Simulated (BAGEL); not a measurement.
**One shape, several levels: doublet CH3ClFSc+**

We compute a comparison of 5 runs (UHF/STO-3G, UHF/3-21G, ROHF/6-31G*, ROHF/cc-pVDZ, UHF/cc-pVDZ) of doublet CH3ClFSc+. 

Program for the calculation: BAGEL 1.2.2.

### 1 The system as given

CH3ClFSc+: 7 atoms, total charge +1, spin state doublet. As SMILES of the parent species, `[CH3][Sc]([F])[Cl]`. Geometry: relaxed at PBE0-D4/def2-TZVP. That shape belongs to the parent species and isn't relaxed for this state.

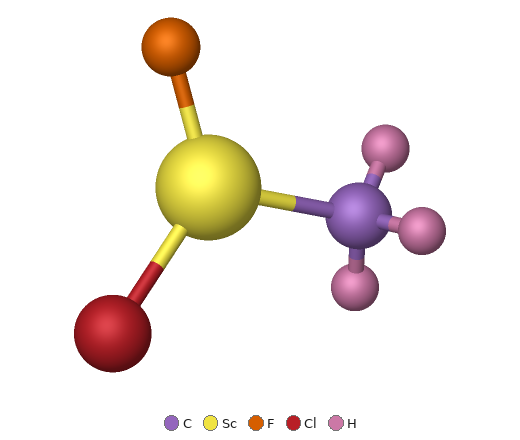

The structure, seen from a chosen angle (carbon purple, scandium yellow, fluorine orange, chlorine red, hydrogen pink).

### 2 A single-point energy at UHF/STO-3G (density fitting with qzvpp-jkfit) (run 1)

Contents of job.json:

```json
{ "bagel" : [

{
  "title" : "molecule",
  "basis" : "sto-3g",
  "df_basis" : "qzvpp-jkfit",
  "angstrom" : "true",
  "geometry" : [
    { "atom" : "C", "xyz" : [   -0.206500,    1.000200,    0.007200 ] },
    { "atom" : "Sc", "xyz" : [    0.315100,   -1.090300,    0.091600 ] },
    { "atom" : "F", "xyz" : [    1.825500,   -1.496300,    1.043000 ] },
    { "atom" : "Cl", "xyz" : [   -1.014200,   -2.587900,   -1.054900 ] },
    { "atom" : "H", "xyz" : [   -1.294500,    1.140800,    0.028700 ] },
    { "atom" : "H", "xyz" : [    0.229300,    1.591600,    0.820000 ] },
    { "atom" : "H", "xyz" : [    0.145300,    1.441900,   -0.935700 ] }
  ]
},
{
  "title" : "uhf",
  "charge" : 1,
  "nopen" : 1
},
{
  "title" : "print",
  "file" : "orbitals.molden",
  "orbitals" : "true"
}

]}
```

On the command line:

```
$ BAGEL_NUM_THREADS=1 BAGEL job.json > job.out
```

The log of the run:

```text
* using 1 threads per process

  ===============================================================
  ===============================================================

  *** Geometry ***

  { "atom" : "C", "xyz" : [     -0.390228,      1.890104,      0.013606 ] },
  { "atom" : "Sc", "xyz" : [      0.595453,     -2.060368,      0.173099 ] },
  { "atom" : "F", "xyz" : [      3.449695,     -2.827597,      1.970984 ] },
  { "atom" : "Cl", "xyz" : [     -1.916560,     -4.890422,     -1.993472 ] },
  { "atom" : "H", "xyz" : [     -2.446250,      2.155800,      0.054235 ] },
  { "atom" : "H", "xyz" : [      0.433314,      3.007688,      1.549575 ] },
  { "atom" : "H", "xyz" : [      0.274577,      2.724796,     -1.768217 ] },

  Number of auxiliary basis functions:      598

  Since a DF basis is specified, we compute 2- and 3-index integrals:
    o Being stored without compression. Storage requirement is 0.008 GB

  Number of basis functions:       40
  Number of electrons      :       56

    * METHOD: MOLECULE                             0.31

  *** Open-shell HF ***

  === Nuclear Repulsion ===
   243.6247078629

      * DIIS with orbital gradients will be used.

  === UHF iteration (sto-3g) ===
      0      -1343.70882801          0.03131235           0.10
      1      -1343.85139734          0.01684476           0.09
      2      -1343.87981453          0.00734264           0.09
      3      -1343.88651630          0.00125182           0.09
      4      -1343.88736749          0.00031640           0.09
      5      -1343.88744780          0.00009380           0.10
      6      -1343.88747190          0.00003171           0.12
      7      -1343.88747668          0.00001451           0.14
      8      -1343.88747791          0.00000561           0.12
      9      -1343.88747809          0.00000130           0.10
     10      -1343.88747810          0.00000042           0.11
     11      -1343.88747810          0.00000024           0.13
     12      -1343.88747810          0.00000009           0.10
     13      -1343.88747810          0.00000004           0.10
     14      -1343.88747810          0.00000002           0.13
     15      -1343.88747810          0.00000001           0.09
    * SCF iteration converged.

    * S^2 (UHF) is 0.7542

    * Permanent dipole moment:
           (    0.020042,    -3.158357,    -0.485844) a.u.

    * METHOD: UHF                                  1.88

    * METHOD: PRINT                                0.00

  ===============================================================
```

Wall time 3.3 s (1 thread of Intel Xeon Platinum 8488C (Sapphire Rapids), shared host); peak memory 0.087 GiB.

### 3 The energy at UHF/3-21G (density fitting with qzvpp-jkfit) (run 2)

Contents of input.json:

```json
{ "bagel" : [

{
  "title" : "molecule",
  "basis" : "3-21g.json",
  "df_basis" : "qzvpp-jkfit",
  "angstrom" : true,
  "geometry" : [
    { "atom" : "C", "xyz" : [   -0.206500,    1.000200,    0.007200 ] },
    { "atom" : "Sc", "xyz" : [    0.315100,   -1.090300,    0.091600 ] },
    { "atom" : "F", "xyz" : [    1.825500,   -1.496300,    1.043000 ] },
    { "atom" : "Cl", "xyz" : [   -1.014200,   -2.587900,   -1.054900 ] },
    { "atom" : "H", "xyz" : [   -1.294500,    1.140800,    0.028700 ] },
    { "atom" : "H", "xyz" : [    0.229300,    1.591600,    0.820000 ] },
    { "atom" : "H", "xyz" : [    0.145300,    1.441900,   -0.935700 ] }
  ]
},
{
  "title" : "uhf",
  "charge" : 1,
  "nopen" : 1
},
{
  "title" : "print",
  "file" : "orbitals.molden",
  "orbitals" : true
}

]}
```

The basis set 3-21G is read from a file made from the Basis Set Exchange's data (not shown).

On the command line:

```
$ BAGEL_NUM_THREADS=1 BAGEL input.json > input.out
```

The log of the run:

```text
* using 1 threads per process

  ===============================================================
  ===============================================================

  *** Geometry ***

  { "atom" : "C", "xyz" : [     -0.390228,      1.890104,      0.013606 ] },
  { "atom" : "Sc", "xyz" : [      0.595453,     -2.060368,      0.173099 ] },
  { "atom" : "F", "xyz" : [      3.449695,     -2.827597,      1.970984 ] },
  { "atom" : "Cl", "xyz" : [     -1.916560,     -4.890422,     -1.993472 ] },
  { "atom" : "H", "xyz" : [     -2.446250,      2.155800,      0.054235 ] },
  { "atom" : "H", "xyz" : [      0.433314,      3.007688,      1.549575 ] },
  { "atom" : "H", "xyz" : [      0.274577,      2.724796,     -1.768217 ] },

  Number of auxiliary basis functions:      598

  Since a DF basis is specified, we compute 2- and 3-index integrals:
    o Being stored without compression. Storage requirement is 0.020 GB

  Number of basis functions:       64
  Number of electrons      :       56

    * METHOD: MOLECULE                             0.35

  *** Open-shell HF ***

  === Nuclear Repulsion ===
   243.6247078629

      * DIIS with orbital gradients will be used.

  === UHF iteration (3-21g.json) ===
      0      -1351.24900514          0.04402892           0.19
      1      -1351.35169022          0.04388748           0.25
      2      -1351.42079741          0.02977701           0.23
      3      -1351.48578746          0.00124542           0.20
      4      -1351.48627819          0.00053082           0.23
      5      -1351.48640900          0.00022288           0.23
      6      -1351.48644893          0.00007117           0.25
      7      -1351.48645718          0.00002831           0.37
      8      -1351.48645945          0.00001220           0.21
      9      -1351.48645995          0.00000671           0.36
     10      -1351.48646007          0.00000271           0.30
     11      -1351.48646009          0.00000098           0.35
     12      -1351.48646010          0.00000050           0.23
     13      -1351.48646010          0.00000026           0.20
     14      -1351.48646010          0.00000014           0.20
     15      -1351.48646010          0.00000007           0.21
     16      -1351.48646010          0.00000004           0.18
     17      -1351.48646010          0.00000002           0.19
     18      -1351.48646010          0.00000001           0.18
    * SCF iteration converged.

    * S^2 (UHF) is 0.7547

    * Permanent dipole moment:
           (    0.035055,    -3.535299,    -0.528125) a.u.

    * METHOD: UHF                                  4.87

    * METHOD: PRINT                                0.01

  ===============================================================
```

Wall time 6.9 s (1 thread of Intel Xeon Platinum 8488C (Sapphire Rapids), shared host); peak memory 0.12 GiB.

### 4 A single-point energy at ROHF/6-31G(d) (density fitting with qzvpp-jkfit, spherical functions) (run 3)

input.json, as its differences from that of step 3:

```diff
@@ -4,3 +4,3 @@
   "title" : "molecule",
-  "basis" : "3-21g.json",
+  "basis" : "6-31gs.json",
   "df_basis" : "qzvpp-jkfit",
@@ -18,3 +18,3 @@
 {
-  "title" : "uhf",
+  "title" : "rohf",
   "charge" : 1,
```

The basis set 6-31G* is read from a file made from the Basis Set Exchange's data (not shown).

On the command line:

```
$ BAGEL_NUM_THREADS=1 BAGEL input.json > input.out
```

The log of the run:

```text
* using 1 threads per process

  ===============================================================
  ===============================================================

  *** Geometry ***

  { "atom" : "C", "xyz" : [     -0.390228,      1.890104,      0.013606 ] },
  { "atom" : "Sc", "xyz" : [      0.595453,     -2.060368,      0.173099 ] },
  { "atom" : "F", "xyz" : [      3.449695,     -2.827597,      1.970984 ] },
  { "atom" : "Cl", "xyz" : [     -1.916560,     -4.890422,     -1.993472 ] },
  { "atom" : "H", "xyz" : [     -2.446250,      2.155800,      0.054235 ] },
  { "atom" : "H", "xyz" : [      0.433314,      3.007688,      1.549575 ] },
  { "atom" : "H", "xyz" : [      0.274577,      2.724796,     -1.768217 ] },

  Number of auxiliary basis functions:      598

  Since a DF basis is specified, we compute 2- and 3-index integrals:
    o Being stored without compression. Storage requirement is 0.035 GB

  Number of basis functions:       86
  Number of electrons      :       56

    * METHOD: MOLECULE                             0.57

  *** Open-shell HF ***

  === Nuclear Repulsion ===
   243.6247078629

      * DIIS with orbital gradients will be used.

  === ROHF iteration (6-31gs.json) ===
      0      -1357.82466998          0.03631517           0.35
      1      -1357.92546573          0.03459312           0.36
      2      -1358.00088029          0.02336723           0.32
      3      -1358.08068824          0.00123773           0.39
      4      -1358.08121130          0.00052604           0.34
      5      -1358.08133887          0.00019543           0.37
      6      -1358.08136722          0.00005419           0.34
      7      -1358.08137849          0.00001672           0.37
      8      -1358.08138114          0.00000590           0.40
      9      -1358.08138176          0.00000317           0.38
     10      -1358.08138187          0.00000145           0.36
     11      -1358.08138191          0.00000071           0.33
     12      -1358.08138191          0.00000041           0.32
     13      -1358.08138191          0.00000017           0.28
     14      -1358.08138192          0.00000006           0.27
     15      -1358.08138192          0.00000003           0.28
     16      -1358.08138192          0.00000001           0.26
     17      -1358.08138192          0.00000000           0.27
    * SCF iteration converged.

    * S^2 (ROHF) is 0.7500

    * Permanent dipole moment:
           (    0.233154,    -3.311416,    -0.360640) a.u.

    * METHOD: ROHF                                 6.38

    * METHOD: PRINT                                0.01

  ===============================================================
```

Run time: 8.7 s. Hardware: 1 thread of Intel Xeon Platinum 8488C (Sapphire Rapids), shared host; peak memory 0.15 GiB.

Run 4 isn't shown in full; the table further down has it.

### 5 A single-point energy at UHF/cc-pVDZ (density fitting with qzvpp-jkfit) (run 5)

job.json, as its differences from that of step 2:

```diff
@@ -4,5 +4,5 @@
   "title" : "molecule",
-  "basis" : "sto-3g",
+  "basis" : "cc-pvdz.json",
   "df_basis" : "qzvpp-jkfit",
-  "angstrom" : "true",
+  "angstrom" : true,
   "geometry" : [
@@ -17,12 +17,4 @@
 },
-{
-  "title" : "uhf",
-  "charge" : 1,
-  "nopen" : 1
-},
-{
-  "title" : "print",
-  "file" : "orbitals.molden",
-  "orbitals" : "true"
-}
+{ "title" : "uhf", "charge" : 1, "nopen" : 1 },
+{ "title" : "print", "file" : "orbitals.molden", "orbitals" : true }
```

The basis set cc-pVDZ is read from a file made from the Basis Set Exchange's data (not shown).

On the command line:

```
$ BAGEL_NUM_THREADS=1 BAGEL job.json > job.out
```

The log of the run:

```text
* using 1 threads per process

  ===============================================================
  ===============================================================

  *** Geometry ***

  { "atom" : "C", "xyz" : [     -0.390228,      1.890104,      0.013606 ] },
  { "atom" : "Sc", "xyz" : [      0.595453,     -2.060368,      0.173099 ] },
  { "atom" : "F", "xyz" : [      3.449695,     -2.827597,      1.970984 ] },
  { "atom" : "Cl", "xyz" : [     -1.916560,     -4.890422,     -1.993472 ] },
  { "atom" : "H", "xyz" : [     -2.446250,      2.155800,      0.054235 ] },
  { "atom" : "H", "xyz" : [      0.433314,      3.007688,      1.549575 ] },
  { "atom" : "H", "xyz" : [      0.274577,      2.724796,     -1.768217 ] },

  Number of auxiliary basis functions:      598

  Since a DF basis is specified, we compute 2- and 3-index integrals:
    o Being stored without compression. Storage requirement is 0.052 GB

  Number of basis functions:      104
  Number of electrons      :       56

    * METHOD: MOLECULE                             0.58

  *** Open-shell HF ***

  === Nuclear Repulsion ===
   243.6247078629

      * DIIS with orbital gradients will be used.

  === UHF iteration (cc-pvdz.json) ===
      0      -1357.90821583          0.02744129           0.39
      1      -1358.01409839          0.02650229           0.34
      2      -1358.09548913          0.01732522           0.38
      3      -1358.18933610          0.00136618           0.51
      4      -1358.19026782          0.00054825           0.40
      5      -1358.19043462          0.00020508           0.41
      6      -1358.19048346          0.00006877           0.43
      7      -1358.19049092          0.00002739           0.40
      8      -1358.19049296          0.00001072           0.43
      9      -1358.19049333          0.00000591           0.34
     10      -1358.19049344          0.00000249           0.39
     11      -1358.19049347          0.00000087           0.40
     12      -1358.19049347          0.00000042           0.39
     13      -1358.19049347          0.00000023           0.36
     14      -1358.19049348          0.00000012           0.38
     15      -1358.19049348          0.00000006           0.39
     16      -1358.19049348          0.00000003           0.36
     17      -1358.19049348          0.00000001           0.39
     18      -1358.19049348          0.00000001           0.36
    * SCF iteration converged.

    * S^2 (UHF) is 0.7561

    * Permanent dipole moment:
           (    0.399107,    -3.292197,    -0.245193) a.u.

    * METHOD: UHF                                  7.98

    * METHOD: PRINT                                0.02

  ===============================================================
```

Run time: 11 s. Hardware: 1 thread of Intel Xeon Platinum 8488C (Sapphire Rapids), shared host; peak memory 0.18 GiB.

### 6 Overview of the runs

```csv
run,level,energy (Eh),⟨S²⟩,wall time
1,UHF/STO-3G (density fitting with qzvpp-jkfit),-1343.887478,0.754,3.3 s
2,UHF/3-21G (density fitting with qzvpp-jkfit),-1351.486460,0.755,6.9 s
3,"ROHF/6-31G* (density fitting with qzvpp-jkfit, spherical functions)",-1358.081382,0.750,8.7 s
4,ROHF/cc-pVDZ (density fitting with qzvpp-jkfit),-1358.187766,0.750,9.6 s
5,UHF/cc-pVDZ (density fitting with qzvpp-jkfit),-1358.190493,0.756,11 s
```

### 7 Summary of results

| quantity | value |
| --- | --- |
| run 5: total energy | -1358.19049 Eh |
| run 5: ⟨S²⟩ | 0.756 |

**Reading.** In run 1 the basis is minimal, so the values are rough. All runs together took 39 s, the longest 11 s.
